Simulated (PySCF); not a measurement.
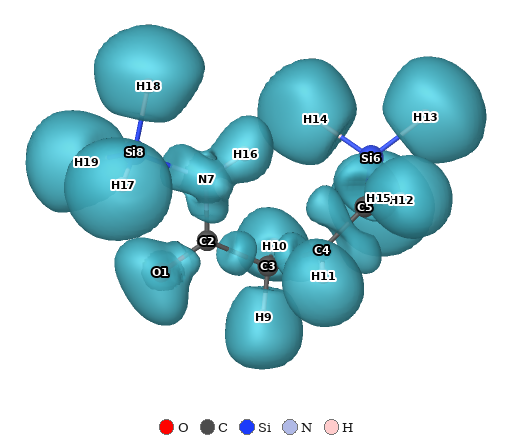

*C4H11NOSi2. Isosurface of the ELF at 0.75 (cyan), seen at a tilt. Only the valence region is drawn (cores and ρ < 0.01 e/Å³ removed).*

Geometry: GFN2-xTB.

Level of theory: PBE0/pcSseg-1, SCF density, gas phase, non-relativistic (PySCF).

```xyz
19

O     2.3191   -1.4229   -0.0596
C     1.2696   -0.8154    0.0061
C    -0.0883   -1.4876    0.1575
C    -1.0210   -1.0257   -0.9133
C    -2.0348   -0.1853   -0.7363
Si   -2.5956    0.5731    0.8943
N     1.2760    0.5279   -0.0484
Si    2.8699    1.2460   -0.2162
H     0.0651   -2.5669    0.0964
H    -0.4802   -1.2353    1.1455
H    -0.7904   -1.4109   -1.9013
H    -2.6149    0.0782   -1.6129
H    -3.7484    1.4305    0.6180
H    -1.5253    1.3932    1.4819
H    -2.9640   -0.4761    1.8484
H     0.3973    1.0179   -0.0050
H     3.4563    0.7966   -1.4719
H     2.5375    2.6732   -0.2469
H     3.6622    0.8987    0.9561
```

Q: Describe the localisation domains.

A: The surface consists of three regions between bonded C–C atoms (shared pairs), one region between bonded C–Si atoms (shared pairs), ten regions around hydrogen nuclei, one region on O in which the atom's valence shell and bonds are merged and one joined region spread over several atoms (H, N), in which their bonds and any lone pairs are merged. Profiles from the grid: C–O (1.21 Å): the ELF peaks at about 0.85 between the atoms: a short, multiple covalent bond. C–C (1.33 Å): the ELF peaks at about 0.90 between the atoms (a multiple bond).

Run time: the PBE0/pcSseg-1 NMR shielding run behind this (19 atoms in its input) took 52 s of wall time on one thread of Arm Neoverse V1, with a peak memory of 0.93 GiB. The host was shared with other jobs.
